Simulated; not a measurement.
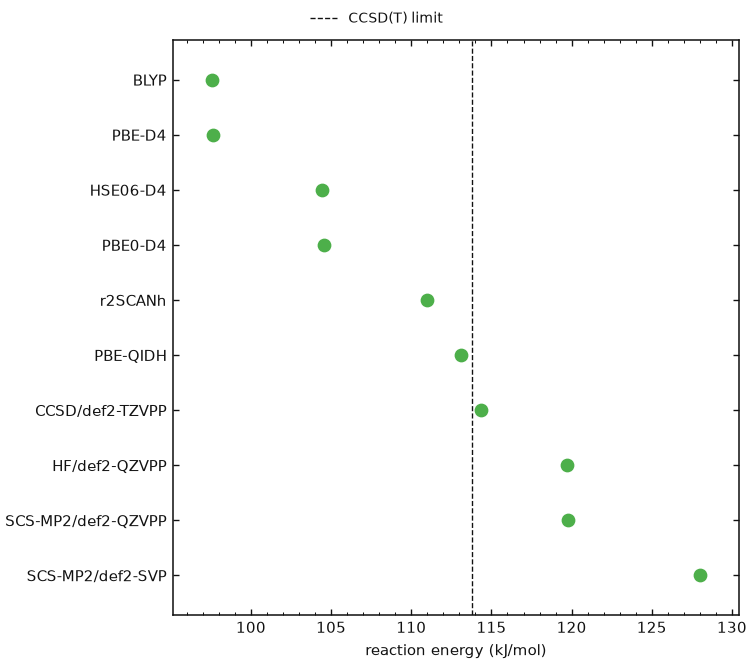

Electronic reaction energy of Si₂NH₇O₃ (O[SiH2]N[SiH](O)O) + BH₂OF (OBF) → BSiH₄O₂F (O[SiH2]B(O)F) + SiNH₅O₂ (N[SiH](O)O) (SMILES in brackets) at several levels (functionals in def2-TZVPP unless a basis is named), isolated molecules at PBE0-D4 triple-zeta geometries, minima by their frequencies, no zero-point or thermal terms. The line is frozen-core CCSD(T) at the basis limit (MP2 extrapolated from triple and quadruple zeta, plus CCSD(T) less MP2 in a smaller set). PBE-QIDH holds a correlation term that converges slowly with the basis, so part of the distance to the limit is basis error. No dispersion term is added to BLYP, r2SCANh and PBE-QIDH. The distance of CCSD/def2-TZVPP, SCS-MP2/def2-QZVPP and SCS-MP2/def2-SVP to the limit includes basis error.

Which level comes closest to the line (CCSD(T) limit), and which misses most?

Closest CCSD/def2-TZVPP (114.3 kJ/mol), against 113.8 kJ/mol; farthest BLYP (97.6 kJ/mol).

What range do the values span, the line included?

From 97.6 kJ/mol (BLYP) to 128.0 kJ/mol (SCS-MP2/def2-SVP).

Note: one conformer of each flexible molecule.
